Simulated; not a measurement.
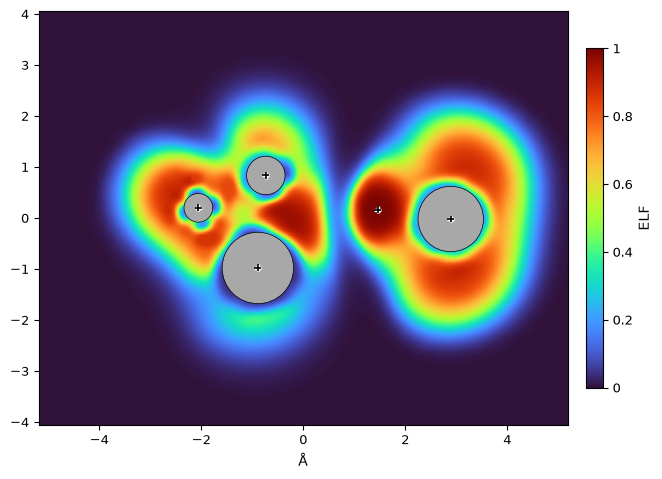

The electron localisation function on a plane through atoms (crosses mark nuclei in the plane; grey discs cover the cores).

All numbers below come from RKS PBE0-D4/def2-TZVPP.

Candidates:
A. CH7AlOSi
B. CH6BrGa
C. CH4OSi···HBr

**Which system is this?**

Candidate C: CH4OSi···HBr on the plane of atoms Si1, O3 and C4, which holds Si, Br, O, C and H. Si1···H5 (2.61 Å): the ELF dips to about 0.15 between them. C–O (1.47 Å): the ELF peaks at about 0.85 between the atoms (a shared but strongly polarised pair).

Timing: 3 timed runs behind this (PBE0-D4/def2-TZVPP) needed 2.4 to 2.7 s of wall time each, on 4 threads of Arm Neoverse V1 or Arm Neoverse V2. Shared hosts; development build.
